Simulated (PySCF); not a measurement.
Run report: SiH3O (charge −1), saddle-point search (part 2 of 2)

Continued. System: SiH3O, charge −1. Method: HF/ADZP, RHF (PySCF 2.14.0). 

Geometry of the input (Å):
```
O  -1.4442  0.2714  0.7001
Si -0.0827  0.0156  0.0398
H  -0.1044  -0.2474  -1.4526
H  0.6978  -1.1746  0.5614
H  -0.2492  1.6345  0.8527
```

**Log, continued**
```
Geometry optimization cycle 12
Cartesian coordinates (Angstrom)
 Atom        New coordinates             dX        dY        dZ
   O  -1.420381   0.462573   0.778751    0.001730  0.001994  0.000227
  Si   0.003828   0.087269   0.038541    0.001214  0.001279  0.000102
   H  -0.088809  -0.258614  -1.446885   -0.000387  0.000016  0.000535
   H   0.703525  -1.174331   0.542117   -0.000601  0.000274 -0.000007
   H  -0.380810   1.382565   0.788921   -0.001957 -0.003563 -0.000857
converged SCF energy = -365.455946677001
--------------- DFRHF_Scanner gradients ---------------
         x                y                z
0 O     0.0032958413    -0.0021284315    -0.0022998514
1 Si    -0.0081466446     0.0053029225     0.0056674042
2 H     0.0007105279     0.0003709045     0.0002144545
3 H     0.0005280628     0.0005926615    -0.0002517728
4 H     0.0036122126    -0.0041380569    -0.0033302344
----------------------------------------------
cycle 12: E = -365.455946677  dE = 1.9214e-05  norm(grad) = 0.0137817
Step   11 : Displace = 2.386e-03/4.109e-03 (rms/max) Trust = 2.374e-03 (x) Grad = 6.163e-03/1.125e-02 (rms/max) E (change) = -365.4559466770 (-1.214e-05) Quality = 0.465
Hessian Eigenvalues:  -5.032e-01 -2.967e-07 -1.433e-08  3.771e-09  1.957e-08  3.415e-08  2.277e-07
 3.970e-02  1.016e-01  1.268e-01  1.578e-01  1.680e-01    .....    1.870e-01  4.259e-01  4.621e-01

Geometry optimization cycle 13
Cartesian coordinates (Angstrom)
 Atom        New coordinates             dX        dY        dZ
   O  -1.421349   0.461770   0.778767   -0.000968 -0.000803  0.000015
  Si   0.003294   0.086596   0.038444   -0.000534 -0.000674 -0.000097
   H  -0.088560  -0.258625  -1.447173    0.000249 -0.000011 -0.000288
   H   0.703880  -1.174466   0.542097    0.000355 -0.000135 -0.000020
   H  -0.379912   1.384187   0.789311    0.000898  0.001622  0.000390
converged SCF energy = -365.455957963585
--------------- DFRHF_Scanner gradients ---------------
         x                y                z
0 O     0.0032909285    -0.0015805654    -0.0020452236
1 Si    -0.0072093124     0.0044975092     0.0049225416
2 H     0.0006444871     0.0003268955     0.0001955344
3 H     0.0004765865     0.0005318559    -0.0002342185
4 H     0.0027973103    -0.0037756951    -0.0028386340
----------------------------------------------
cycle 13: E = -365.455957964  dE = -1.12866e-05  norm(grad) = 0.0120502
Step   12 : Displace = 1.114e-03/1.919e-03 (rms/max) Trust = 1.187e-03 (-) Grad = 5.389e-03/9.820e-03 (rms/max) E (change) = -365.4559579636 (-1.129e-05) Quality = 0.999
Hessian Eigenvalues:  -5.067e-01 -2.966e-07 -1.308e-08  4.090e-09  2.596e-08  1.735e-07  2.277e-07
 3.970e-02  1.017e-01  1.268e-01  1.578e-01  1.681e-01    .....    1.866e-01  4.233e-01  4.692e-01

Geometry optimization cycle 14
Cartesian coordinates (Angstrom)
 Atom        New coordinates             dX        dY        dZ
   O  -1.422781   0.460597   0.778797   -0.001432 -0.001173  0.000030
  Si   0.002616   0.085649   0.038279   -0.000677 -0.000947 -0.000165
   H  -0.088228  -0.258656  -1.447601    0.000332 -0.000031 -0.000428
   H   0.704375  -1.174688   0.542079    0.000494 -0.000222 -0.000018
   H  -0.378629   1.386560   0.789892    0.001283  0.002373  0.000581
converged SCF energy = -365.455976902542
--------------- DFRHF_Scanner gradients ---------------
         x                y                z
0 O     0.0032040489    -0.0007983499    -0.0016498538
1 Si    -0.0057963605     0.0033321768     0.0038223695
2 H     0.0005444368     0.0002609542     0.0001662029
3 H     0.0003991242     0.0004398429    -0.0002068968
4 H     0.0016487507    -0.0032346240    -0.0021318218
----------------------------------------------
cycle 14: E = -365.455976903  dE = -1.8939e-05  norm(grad) = 0.00956298
Step   13 : Displace = 1.613e-03/2.792e-03 (rms/max) Trust = 1.679e-03 (+) Grad = 4.277e-03/7.701e-03 (rms/max) E (change) = -365.4559769025 (-1.894e-05) Quality = 1.000
Hessian Eigenvalues:  -5.071e-01 -2.966e-07 -1.287e-08  4.122e-09  2.622e-08  2.276e-07  4.832e-07
 3.970e-02  1.017e-01  1.268e-01  1.578e-01  1.681e-01    .....    1.865e-01  4.225e-01  4.710e-01

Geometry optimization cycle 15
Cartesian coordinates (Angstrom)
 Atom        New coordinates             dX        dY        dZ
   O  -1.424811   0.458833   0.778796   -0.002030 -0.001764 -0.000000
  Si   0.002037   0.084390   0.037936   -0.000579 -0.001258 -0.000343
   H  -0.087891  -0.258840  -1.448268    0.000337 -0.000185 -0.000667
   H   0.704968  -1.175184   0.542061    0.000593 -0.000495 -0.000018
   H  -0.376950   1.390262   0.790920    0.001680  0.003702  0.001028
converged SCF energy = -365.456009777806
--------------- DFRHF_Scanner gradients ---------------
         x                y                z
0 O     0.0028356950     0.0002183734    -0.0010341287
1 Si    -0.0036283011     0.0016301895     0.0021746894
2 H     0.0003846848     0.0001572574     0.0001156666
3 H     0.0002777429     0.0002917284    -0.0001608186
4 H     0.0001301784    -0.0022975488    -0.0010954087
----------------------------------------------
cycle 15: E = -365.456009778  dE = -3.28753e-05  norm(grad) = 0.00604809
Step   14 : Displace = 2.368e-03/4.222e-03 (rms/max) Trust = 2.374e-03 (+) Grad = 2.705e-03/4.533e-03 (rms/max) E (change) = -365.4560097778 (-3.288e-05) Quality = 0.999
Hessian Eigenvalues:  -5.183e-01 -2.966e-07 -1.287e-08  4.122e-09  2.622e-08  2.276e-07  4.870e-07
 3.970e-02  1.018e-01  1.268e-01  1.578e-01  1.680e-01    .....    1.856e-01  4.216e-01  4.851e-01

Geometry optimization cycle 16
Cartesian coordinates (Angstrom)
 Atom        New coordinates             dX        dY        dZ
   O  -1.426480   0.456617   0.778476   -0.001669 -0.002216 -0.000320
  Si   0.003812   0.083777   0.036992    0.001776 -0.000613 -0.000944
   H  -0.088428  -0.259897  -1.449229   -0.000536 -0.001056 -0.000961
   H   0.704804  -1.176788   0.542073   -0.000164 -0.001604  0.000012
   H  -0.376356   1.395752   0.793133    0.000593  0.005490  0.002214
converged SCF energy = -365.456044629239
--------------- DFRHF_Scanner gradients ---------------
         x                y                z
0 O     0.0011697148     0.0005229644    -0.0002289076
1 Si    -0.0007554037    -0.0002352225     0.0001771009
2 H     0.0001323901     0.0000049778     0.0000160316
3 H     0.0000986130     0.0000528461    -0.0000737803
4 H    -0.0006453142    -0.0003455658     0.0001095553
----------------------------------------------
cycle 16: E = -365.456044629  dE = -3.48514e-05  norm(grad) = 0.0017132
Step   15 : Displace = 3.240e-03/5.925e-03 (rms/max) Trust = 3.357e-03 (+) Grad = 7.662e-04/1.302e-03 (rms/max) E (change) = -365.4560446292 (-3.485e-05) Quality = 0.976
Hessian Eigenvalues:  -5.643e-01 -2.966e-07 -1.287e-08  4.122e-09  2.622e-08  2.276e-07  4.957e-07
 3.970e-02  1.026e-01  1.268e-01  1.578e-01  1.651e-01    .....    1.752e-01  4.184e-01  5.616e-01

Geometry optimization cycle 17
Cartesian coordinates (Angstrom)
 Atom        New coordinates             dX        dY        dZ
   O  -1.426257   0.456038   0.778210    0.000223 -0.000579 -0.000266
  Si   0.005970   0.084613   0.036623    0.002158  0.000836 -0.000369
   H  -0.089432  -0.259926  -1.449340   -0.001004 -0.000030 -0.000111
   H   0.704026  -1.177368   0.542615   -0.000778 -0.000580  0.000542
   H  -0.376955   1.396105   0.793337   -0.000599  0.000352  0.000204
converged SCF energy = -365.456046586268
--------------- DFRHF_Scanner gradients ---------------
         x                y                z
0 O     0.0001446168     0.0000124314    -0.0000526691
1 Si    -0.0001146988    -0.0000387396     0.0000240465
2 H     0.0000132087    -0.0000128286    -0.0000119242
3 H     0.0000145956    -0.0000124650    -0.0000090396
4 H    -0.0000577223     0.0000516017     0.0000495863
----------------------------------------------
cycle 17: E = -365.456046586  dE = -1.95703e-06  norm(grad) = 0.000220141
Step   16 : Displace = 1.320e-03/2.350e-03 (rms/max) Trust = 4.748e-03 (+) Grad = 9.845e-05/1.544e-04 (rms/max) E (change) = -365.4560465863 (-1.957e-06) Quality = 0.891
Hessian Eigenvalues:  -5.573e-01 -2.966e-07 -1.288e-08  4.120e-09  2.621e-08  2.276e-07  4.471e-07
 3.962e-02  1.006e-01  1.268e-01  1.453e-01  1.578e-01    .....    1.702e-01  4.115e-01  5.597e-01

Geometry optimization cycle 18
Cartesian coordinates (Angstrom)
 Atom        New coordinates             dX        dY        dZ
   O  -1.426253   0.455969   0.778207    0.000004 -0.000070 -0.000004
  Si   0.006318   0.084737   0.036580    0.000347  0.000123 -0.000043
   H  -0.089626  -0.259722  -1.449316   -0.000194  0.000204  0.000025
   H   0.703897  -1.177341   0.542827   -0.000129  0.000027  0.000212
   H  -0.376983   1.395820   0.793147   -0.000028 -0.000285 -0.000191
converged SCF energy = -365.456046653052
--------------- DFRHF_Scanner gradients ---------------
         x                y                z
0 O    -0.0000218582    -0.0000409225    -0.0000099535
1 Si    -0.0000116030     0.0000436780     0.0000252507
2 H    -0.0000070232     0.0000009425    -0.0000020435
3 H    -0.0000041424    -0.0000028421     0.0000054085
4 H     0.0000446268    -0.0000008560    -0.0000186622
----------------------------------------------
cycle 18: E = -365.456046653  dE = -6.67843e-08  norm(grad) = 8.59124e-05
```

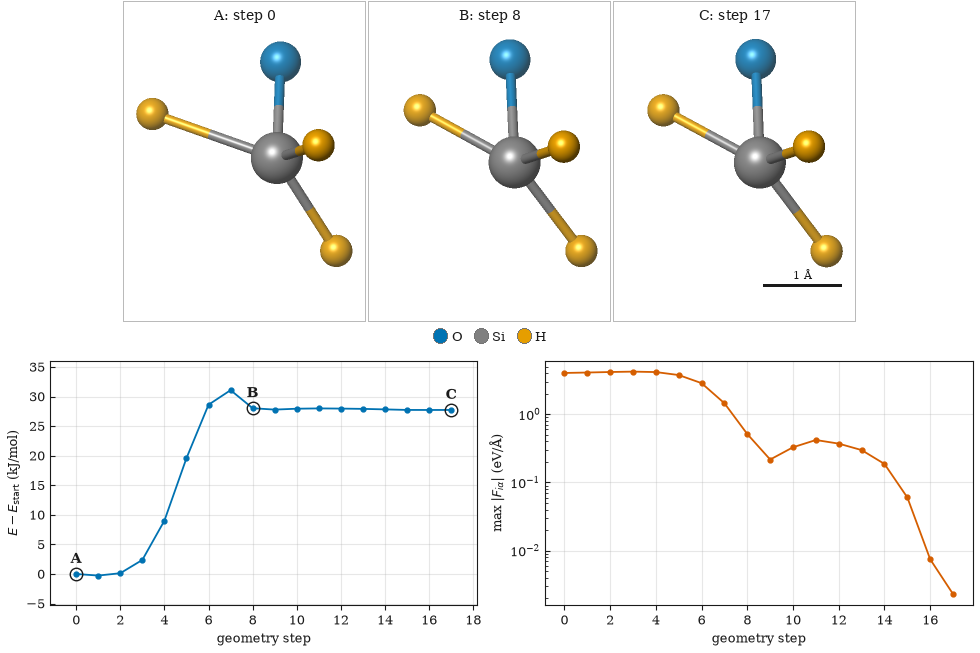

Figure 1. Frames of the saddle-point search (ball-and-stick view, seen at a tilt) above the curves, on which the letters mark them (steps are counted from 0).

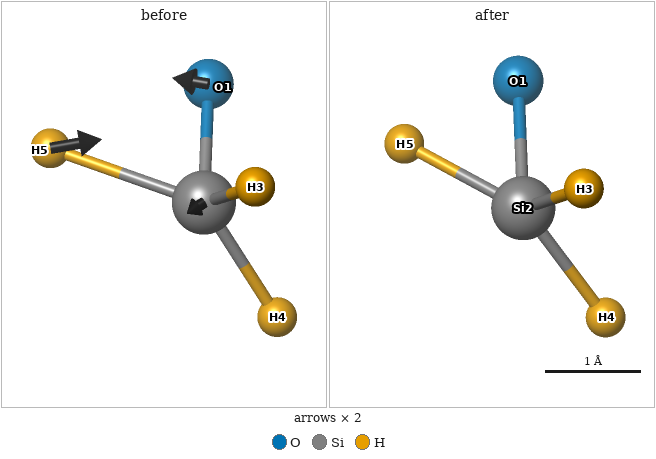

Figure 2. Before (left) and after (right) the saddle-point search, at one scale (ball-and-stick view, seen at a tilt). The black arrows give the displacements, magnified 2 times. After 17 geometry steps the energy has risen by 27.7 kJ/mol. The largest force component goes from 4 to 0.0023 eV/Å. The atom that moves furthest after the best rigid fit is H5 (0.28 Å). Largest moves by element: H 0.28 Å, O 0.20 Å, Si 0.11 Å. Among the contacts that change: Si2–H5 1.819 → 1.561 Å, O1–Si2 1.535 → 1.655 Å, Si2–H3 1.516 → 1.528 Å. Among the angles that change: O1–Si2–H5 65.1° → 51.8°, H3–Si2–H5 126.4° → 130.2°, H3–Si2–H4 102.1° → 99.5°. (Atoms are counted from 1 in the order of the input.)

```
Step   17 : Displace = 2.840e-04/3.705e-04 (rms/max) Trust = 6.715e-03 (+) Grad = 3.842e-05/5.177e-05 (rms/max) E (change) = -365.4560466531 (-6.678e-08) Quality = 0.907
Hessian Eigenvalues:  -5.573e-01 -2.966e-07 -1.288e-08  4.120e-09  2.621e-08  2.276e-07  4.471e-07
 3.962e-02  1.006e-01  1.268e-01  1.453e-01  1.578e-01    .....    1.702e-01  4.115e-01  5.597e-01
Converged! =D

converged: True
O          -1.42625304        0.45596859        0.77820666
Si          0.00631757        0.08473655        0.03658049
H          -0.08962620       -0.25972194       -1.44931555
H           0.70389747       -1.17734093        0.54282726
H          -0.37698342        1.39581963        0.79314664
converged SCF energy = -365.456046653147
E(HF) = -365.456046653
```

**Trajectory as extended XYZ (Å, eV, eV/Å), 18 frames, from step=0 to step=17**
```
5
Properties=species:S:1:pos:R:3:forces:R:3 step=0 energy=-9944.85299
O    -1.4442    0.2714    0.7001   -4.0366  -1.8411   0.7578
Si   -0.0827    0.0156    0.0398   -0.1678   2.0318   1.0118
H    -0.1044   -0.2474   -1.4526    0.5983   0.3072  -0.1956
H     0.6978   -1.1746    0.5614    0.6530   0.2439  -0.0544
H    -0.2492    1.6345    0.8527    2.9531  -0.7418  -1.5196
5
Properties=species:S:1:pos:R:3:forces:R:3 step=1 energy=-9944.85574
O    -1.4437    0.2814    0.7045   -4.0976  -1.8557   0.7753
Si   -0.0841    0.0169    0.0410   -0.0661   2.0383   0.9742
H    -0.1021   -0.2447   -1.4518    0.5653   0.2792  -0.1922
H     0.6999   -1.1715    0.5616    0.6182   0.2178  -0.0556
H    -0.2526    1.6173    0.8462    2.9803  -0.6796  -1.5017
5
Properties=species:S:1:pos:R:3:forces:R:3 step=2 energy=-9944.85163
O    -1.4426    0.2961    0.7109   -4.1697  -1.8664   0.7991
Si   -0.0857    0.0188    0.0425    0.0786   2.0291   0.9120
H    -0.0989   -0.2411   -1.4508    0.5165   0.2388  -0.1871
H     0.7027   -1.1675    0.5617    0.5671   0.1800  -0.0566
H    -0.2581    1.5931    0.8372    3.0074  -0.5815  -1.4673
5
Properties=species:S:1:pos:R:3:forces:R:3 step=3 energy=-9944.82834
O    -1.4406    0.3180    0.7201   -4.2240  -1.8571   0.8251
Si   -0.0871    0.0215    0.0443    0.2799   1.9782   0.8078
H    -0.0943   -0.2369   -1.4497    0.4420   0.1798  -0.1786
H     0.7068   -1.1625    0.5613    0.4892   0.1247  -0.0567
H    -0.2673    1.5594    0.8254    3.0129  -0.4255  -1.3976
5
Properties=species:S:1:pos:R:3:forces:R:3 step=4 energy=-9944.75957
O    -1.4364    0.3514    0.7338   -4.1612  -1.7701   0.8402
Si   -0.0867    0.0254    0.0459    0.5596   1.8201   0.6226
H    -0.0878   -0.2332   -1.4487    0.3235   0.0935  -0.1619
H     0.7122   -1.1576    0.5595    0.3657   0.0440  -0.0531
H    -0.2840    1.5135    0.8109    2.9123  -0.1876  -1.2478
5
Properties=species:S:1:pos:R:3:forces:R:3 step=5 energy=-9944.65006
O    -1.4302    0.3910    0.7496   -3.7624  -1.5163   0.7986
Si   -0.0809    0.0306    0.0461    0.8354   1.5204   0.3732
H    -0.0812   -0.2334   -1.4490    0.1741  -0.0003  -0.1332
H     0.7175   -1.1560    0.5557    0.2095  -0.0423  -0.0420
H    -0.3078    1.4672    0.7991    2.5434   0.0385  -0.9966
5
Properties=species:S:1:pos:R:3:forces:R:3 step=6 energy=-9944.55648
O    -1.4237    0.4283    0.7641   -2.8611  -1.0484   0.6559
Si   -0.0659    0.0388    0.0438    0.9823   1.1168   0.1270
H    -0.0772   -0.2389   -1.4506    0.0283  -0.0731  -0.0928
H     0.7200   -1.1599    0.5504    0.0549  -0.1051  -0.0242
H    -0.3358    1.4312    0.7937    1.7956   0.1099  -0.6658
5
Properties=species:S:1:pos:R:3:forces:R:3 step=7 energy=-9944.53095
O    -1.4170    0.4582    0.7753   -1.4495  -0.3355   0.4230
Si   -0.0360    0.0545    0.0392    0.9518   0.5808  -0.1095
H    -0.0794   -0.2498   -1.4524   -0.0785  -0.1058  -0.0463
H     0.7164   -1.1692    0.5452   -0.0625  -0.1255  -0.0051
H    -0.3667    1.4058    0.7942    0.6386  -0.0140  -0.2621
5
Properties=species:S:1:pos:R:3:forces:R:3 step=8 energy=-9944.56259
O    -1.4185    0.4644    0.7788   -0.1530   0.1709   0.1400
Si    0.0052    0.0887    0.0387    0.5121  -0.3587  -0.3682
H    -0.0893   -0.2587   -1.4463   -0.0442  -0.0239  -0.0127
H     0.7028   -1.1741    0.5421   -0.0333  -0.0370   0.0149
H    -0.3828    1.3791    0.7881   -0.2815   0.2487   0.2260
5
Properties=species:S:1:pos:R:3:forces:R:3 step=9 energy=-9944.56501
O    -1.4250    0.4559    0.7776   -0.2166  -0.0427   0.0667
Si    0.0015    0.0850    0.0385    0.1463  -0.0629  -0.0870
H    -0.0881   -0.2596   -1.4482   -0.0052   0.0067   0.0001
H     0.7045   -1.1760    0.5416   -0.0024   0.0032   0.0073
H    -0.3756    1.3942    0.7920    0.0779   0.0958   0.0129
5
Properties=species:S:1:pos:R:3:forces:R:3 step=10 energy=-9944.56344
O    -1.4221    0.4606    0.7785   -0.1876   0.0513   0.0987
Si    0.0026    0.0860    0.0384    0.3278  -0.1907  -0.2173
H    -0.0884   -0.2586   -1.4474   -0.0279  -0.0135  -0.0090
H     0.7041   -1.1746    0.5421   -0.0202  -0.0230   0.0107
H    -0.3789    1.3861    0.7898   -0.0922   0.1759   0.1170
5
Properties=species:S:1:pos:R:3:forces:R:3 step=11 energy=-9944.56292
O    -1.4204    0.4626    0.7788   -0.1695   0.1094   0.1183
Si    0.0038    0.0873    0.0385    0.4189  -0.2727  -0.2914
H    -0.0888   -0.2586   -1.4469   -0.0365  -0.0191  -0.0110
H     0.7035   -1.1743    0.5421   -0.0272  -0.0305   0.0129
H    -0.3808    1.3826    0.7889   -0.1857   0.2128   0.1712
5
Properties=species:S:1:pos:R:3:forces:R:3 step=12 energy=-9944.56323
O    -1.4213    0.4618    0.7788   -0.1692   0.0813   0.1052
Si    0.0033    0.0866    0.0384    0.3707  -0.2313  -0.2531
H    -0.0886   -0.2586   -1.4472   -0.0331  -0.0168  -0.0101
H     0.7039   -1.1745    0.5421   -0.0245  -0.0273   0.0120
H    -0.3799    1.3842    0.7893   -0.1438   0.1942   0.1460
5
Properties=species:S:1:pos:R:3:forces:R:3 step=13 energy=-9944.56374
O    -1.4228    0.4606    0.7788   -0.1648   0.0411   0.0848
Si    0.0026    0.0856    0.0383    0.2981  -0.1713  -0.1966
H    -0.0882   -0.2587   -1.4476   -0.0280  -0.0134  -0.0085
H     0.7044   -1.1747    0.5421   -0.0205  -0.0226   0.0106
H    -0.3786    1.3866    0.7899   -0.0848   0.1663   0.1096
5
Properties=species:S:1:pos:R:3:forces:R:3 step=14 energy=-9944.56464
O    -1.4248    0.4588    0.7788   -0.1458  -0.0112   0.0532
Si    0.0020    0.0844    0.0379    0.1866  -0.0838  -0.1118
H    -0.0879   -0.2588   -1.4483   -0.0198  -0.0081  -0.0059
H     0.7050   -1.1752    0.5421   -0.0143  -0.0150   0.0083
H    -0.3770    1.3903    0.7909   -0.0067   0.1181   0.0563
5
Properties=species:S:1:pos:R:3:forces:R:3 step=15 energy=-9944.56559
O    -1.4265    0.4566    0.7785   -0.0601  -0.0269   0.0118
Si    0.0038    0.0838    0.0370    0.0388   0.0121  -0.0091
H    -0.0884   -0.2599   -1.4492   -0.0068  -0.0003  -0.0008
H     0.7048   -1.1768    0.5421   -0.0051  -0.0027   0.0038
H    -0.3764    1.3958    0.7931    0.0332   0.0178  -0.0056
5
Properties=species:S:1:pos:R:3:forces:R:3 step=16 energy=-9944.56564
O    -1.4263    0.4560    0.7782   -0.0074  -0.0006   0.0027
Si    0.0060    0.0846    0.0366    0.0059   0.0020  -0.0012
H    -0.0894   -0.2599   -1.4493   -0.0007   0.0007   0.0006
H     0.7040   -1.1774    0.5426   -0.0008   0.0006   0.0005
H    -0.3770    1.3961    0.7933    0.0030  -0.0027  -0.0026
5
Properties=species:S:1:pos:R:3:forces:R:3 step=17 energy=-9944.56564
O    -1.4263    0.4560    0.7782    0.0011   0.0021   0.0005
Si    0.0063    0.0847    0.0366    0.0006  -0.0022  -0.0013
H    -0.0896   -0.2597   -1.4493    0.0004   0.0000   0.0001
H     0.7039   -1.1773    0.5428    0.0002   0.0001  -0.0003
H    -0.3770    1.3958    0.7931   -0.0023   0.0000   0.0010
```

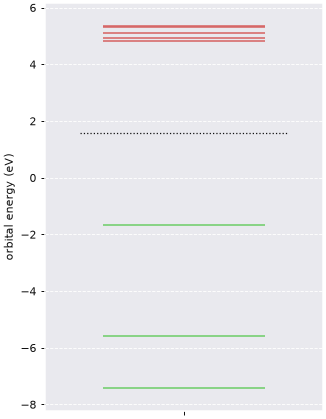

Figure 3. Orbital energies near the frontier; the dotted line parts filled from empty levels, and levels within 0.02 eV of each other stand side by side. Highest filled −1.67 eV, lowest empty 4.83 eV, 6.50 eV apart.

**Summary**

```csv
quantity,value
outcome,converged
total energy,−365.456047 hartree
basis functions,84
HOMO,−1.67 eV
LUMO,4.83 eV
wall time,51 s
peak memory,0.42 GiB
```

**Notes**

Also noted for this run: dipole of an ion depends on the origin.

Hardware: one thread of Intel Xeon at 2.5 GHz (Skylake/Cascade Lake). The host was shared with other jobs.
